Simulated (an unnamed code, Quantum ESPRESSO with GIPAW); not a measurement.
# ¹⁷O NMR of CaAl₄Si₅O₁₇ glass, atom by atom

The model of aluminosilicate glass has 27 atoms (CaAl₄Si₅O₁₇). It was melted and quenched by classical molecular dynamics and then relaxed with PBE. Each point is one O atom, with its shielding from a GIPAW calculation (PBE, Quantum ESPRESSO) and its coupling from the field gradient by the unnamed code.

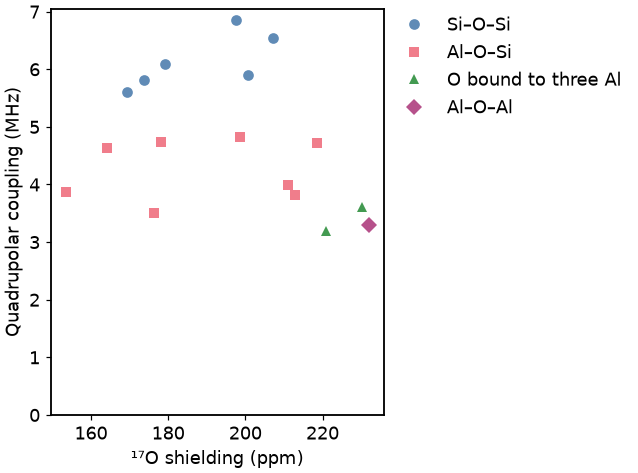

Oxygens in Si–O–Si bridges average 187.9 ppm and oxygens bound to three Al 225.5 ppm. The two don't overlap on this axis. The coupling parts them too: 6.1 MHz on average for the first, 3.4 MHz for the second. Computed so, ¹⁷O couplings come out about 10 to 20 % above those measured in silica. Real glasses cool far more slowly; the model shows how kinds of atom differ, and its counts of them shouldn't be taken over.

Wall times in the study that this comes from, which may hold more runs than are used here (PBE, CaAl4Si5O17, 27 atoms, k-mesh 2×2×2), on shared hosts:

| program | run | cutoff | hardware | wall time |
| --- | --- | --- | --- | --- |
| unnamed code | cell relaxation | 420 eV | 4 threads of Arm Neoverse V1 | 59 s |
| unnamed code | SCF and fields at the nuclei | 420 eV | 4 threads of Arm Neoverse V1 | 12 s |

Each time is that of one step. Some steps read the files of earlier runs, which need not all be listed here.

[This study's Quantum ESPRESSO runs used a patched development version (8.0dev).]
